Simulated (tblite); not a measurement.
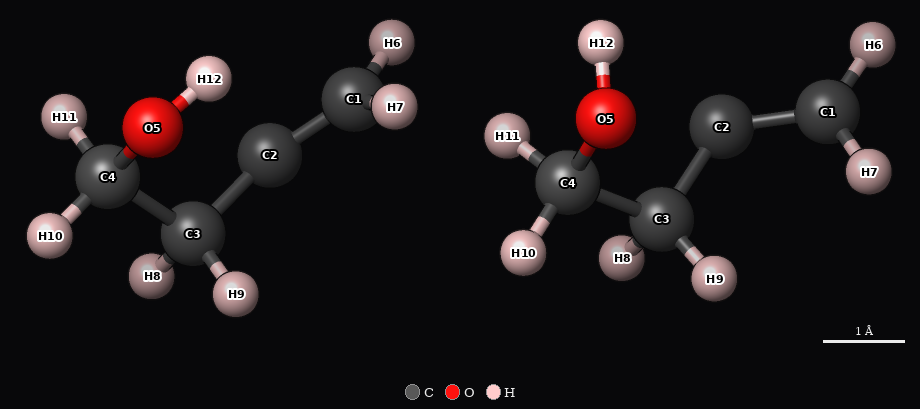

Two geometries of C₄H₇O (multiplicity 2), drawn at one scale. One is the start of a relaxation, the other its converged end. A ball-and-stick model, seen at a tilt.

Level of theory: tblite, GFN2-xTB geometry optimisation, gas phase. 

### Which geometry has the lower energy?

The left one is the relaxed one. The largest move after the best rigid fit is that of H12, 0.95 Å. Largest moves by element: H 0.95 Å, C 0.37 Å, O 0.14 Å. Among the contacts that change: C1–C2 1.340 → 1.295 Å, C3–H8 1.127 → 1.094 Å, C4–H10 1.124 → 1.092 Å, C2–C3 1.491 → 1.460 Å. Among the angles between lasting bonds that change: C1–C2–C3 122.0° → 141.0°, C2–C3–H8 103.2° → 110.6°, C2–C1–H7 116.8° → 124.1°. Groups turn about C4–O5 by about 40°, C2–C3 by about 35°. After 107 geometry steps the energy has fallen by 0.489 eV.

The GFN2-xTB geometry optimisation behind this (12 atoms in its input) took 0.39 s of wall time on one thread of Arm Neoverse V1, with a peak memory of 0.16 GiB. The host was shared with other jobs, which can slow a run.
